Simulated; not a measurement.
Single-point calculation, with input and output: C$_{2}$H$_{5}$FSi

System: C$_{2}$H$_{5}$FSi, multiplicity 3, SMILES CC[Si]F.
Method: RPA (PBE0)/6-31G*, UKS.

The geometry is that of the parent species in another charge or spin state. The geometry comes from this level: PBE0-D4/def2-TZVP.

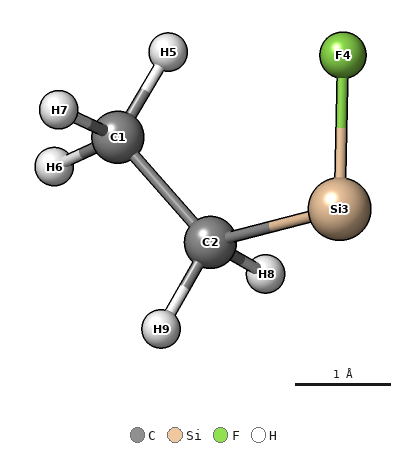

*The structure as given in the input (ball-and-stick view, seen at a tilt; atoms are numbered from 1 in the order of the input).*

Bond lengths as drawn: C–C 1.52 Å, C–H 1.09 to 1.11 Å, C–Si 1.89 Å and F–Si 1.62 Å.

Input
```yaml
crystal:
  periodic: [false, false, false]
  atoms:
    - symbol: C
      position_ang: [-0.384800, 0.808200, -0.298200]
    - symbol: C
      position_ang: [0.090700, -0.249100, 0.690200]
    - symbol: Si
      position_ang: [1.193500, -1.662100, 0.086400]
    - symbol: F
      position_ang: [0.886100, -1.602100, -1.503600]
    - symbol: H
      position_ang: [-0.878900, 0.351500, -1.157400]
    - symbol: H
      position_ang: [-1.087300, 1.508200, 0.161100]
    - symbol: H
      position_ang: [0.453300, 1.392500, -0.685300]
    - symbol: H
      position_ang: [-0.769100, -0.791300, 1.126000]
    - symbol: H
      position_ang: [0.585000, 0.197700, 1.563800]
basis:
  gaussian:
    orbitals: 6-31G_st_-spherical.json
magnetization:
  spin_polarized: true
  initial_magnetization: 2
hamiltonian:
  xc: pbe0
correlation:
  method: rpa
  frozen_orbitals: {C: 1, F: 1, H: 0, Si: 5}
accuracy: high
```

Machine: 1 thread of Arm Neoverse V2, 24 GiB of memory available, shared host.

Launch command:
```bash
dft run in.yaml --threads 1 --pin off --max-ram 2610MiB --events-out events.jsonl --progress --plain --runs-dir runs
```

What the program printed
```
Functional definition: PBE0
  name "PBE0"
  parameter a = 0.25
  parameter kappa = 0.804
  parameter beta = 0.06672455060314922
  exchange = (1 - a)*pbe_x(kappa = kappa, mu = beta*pi^2/3) + a*exact_x
  correlation = pbe_c(beta = beta)
1652 factors; integrals over basis functions are off by at most 3.9e-9 eV
mean field evaluation 1: about -12733.8320 eV, gradient 3.4e1 eV
mean field evaluation 2: about -12734.0762 eV, gradient 3.4e1 eV
mean field evaluation 4: about -12739.1512 eV, gradient 4.5e0 eV
mean field evaluation 8: about -12739.2399 eV, gradient 5.4e-1 eV
mean field evaluation 16: about -12739.2418 eV, gradient 3.9e-4 eV
mean field -12739.24175251 eV, -468.1584994367 hartree, gradient 9.3e-8 eV, S^2 2.002384; 0 other end points of the search recorded, 0 dependent functions left out
8 core orbitals not correlated: weight in the atoms' cores, before any rotation towards them, 1.000 or more for the frozen orbitals, at most 0.000 for the correlated occupied ones
reference -12706.04836225 eV, -466.9386648438 hartree; 13, 11 occupied and 49, 51 virtual orbitals, 1652 factors
Total energy: -12725.61997304 eV, -467.6579082743 hartree
```

Summary

| quantity | value |
| --- | --- |
| outcome | converged |
| total energy | −467.657908 hartree |
| SCF energy | −468.158500 hartree |
| correlation energy | −0.719243 hartree |
| basis functions | 70 |
| ⟨S²⟩ | 2.002 |
| SCF solution under orbital rotations | stable |
| wall time | 11 s |
| peak memory | 0.31 GiB |
